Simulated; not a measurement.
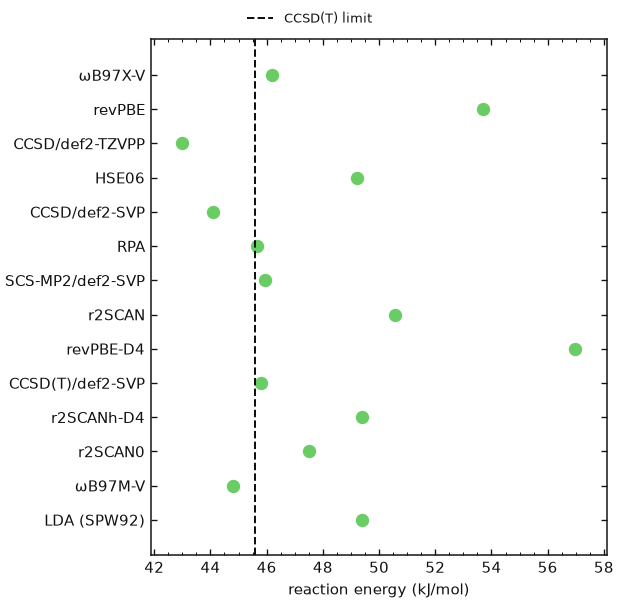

Electronic reaction energy of HfBrClF₂ ([F][Hf]([F])([Cl])[Br]) + C₆H₆O (Oc1ccccc1) → HfHOBrClF ([OH][Hf]([F])([Cl])[Br]) + C₆H₅F (Fc1ccccc1) (SMILES in brackets) at several levels (functionals in def2-TZVPP unless a basis is named), isolated molecules at PBE0-D4 triple-zeta geometries, minima by their frequencies, no zero-point or thermal terms. The line is frozen-core CCSD(T) at the basis limit (MP2 extrapolated from triple and quadruple zeta, plus CCSD(T) less MP2 in a smaller set). RPA holds a correlation term that converges slowly with the basis, so part of the distance to the limit is basis error. No dispersion term is added to revPBE, HSE06, r2SCAN and r2SCAN0. The distance of CCSD/def2-TZVPP, CCSD/def2-SVP, SCS-MP2/def2-SVP and CCSD(T)/def2-SVP to the limit includes basis error. Core potentials past Kr.

> Which level comes closest to the line (CCSD(T) limit), and which misses most?

Closest RPA (45.7 kJ/mol), against 45.6 kJ/mol; farthest revPBE-D4 (57.0 kJ/mol).

> What do zero-point energy and temperature add?

Zero-point change −5.3 kJ/mol; at 298.15 K and 1 bar the CCSD(T) limit plus thermal terms gives an enthalpy of reaction of 41.9 and a free energy of 40.6 kJ/mol (harmonic PBE0-D4 modes, ideal gas).

Note: no scalar relativity up to krypton; outer-core shells are correlated without core-valence functions, which makes the correlated values less sure; spin-orbit coupling is left out, and with Hf it can shift these values.
